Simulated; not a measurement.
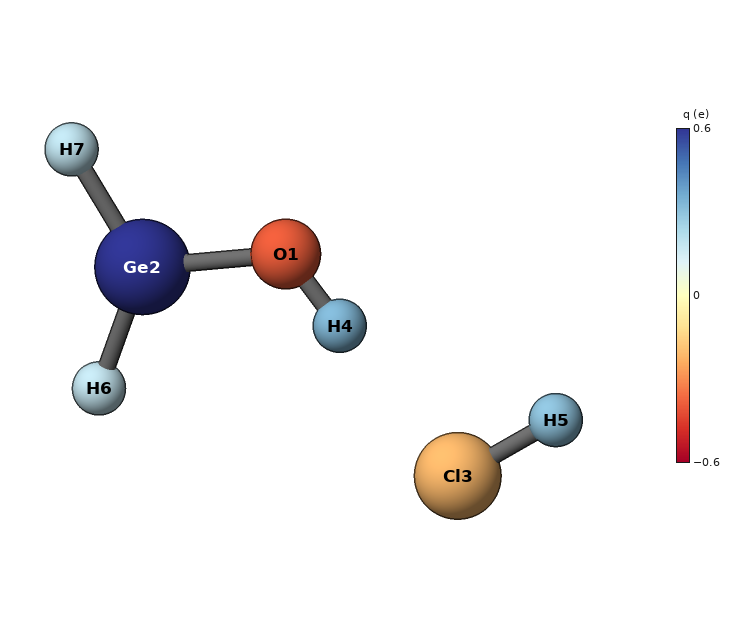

Atoms are coloured by their Mulliken charges. State: charge +1, singlet. Computed geometry: PBE0-D4/def2-TZVP optimisation. No frequency run is at hand to confirm it as a minimum. Method: RKS PBE0-D4/def2-TZVP.

> Which atom carries the highest charge (most positive or least negative)?

Ge2 (0.60 e).

> And the lowest?

O1 (−0.39 e).

List the Mulliken charges.

```
atom  value (e)
  O1      −0.39
 Ge2       0.60
 Cl3      −0.21
  H4       0.32
  H5       0.30
  H6       0.18
  H7       0.19
```

Mulliken values depend strongly on the basis set and can even reverse the polarity of a bond.

The PBE0-D4/def2-TZVP run behind this (7 atoms in its input) took 74 s on 2 threads of Arm Neoverse V1. The host was shared, so the time is rough. The program was a development build.
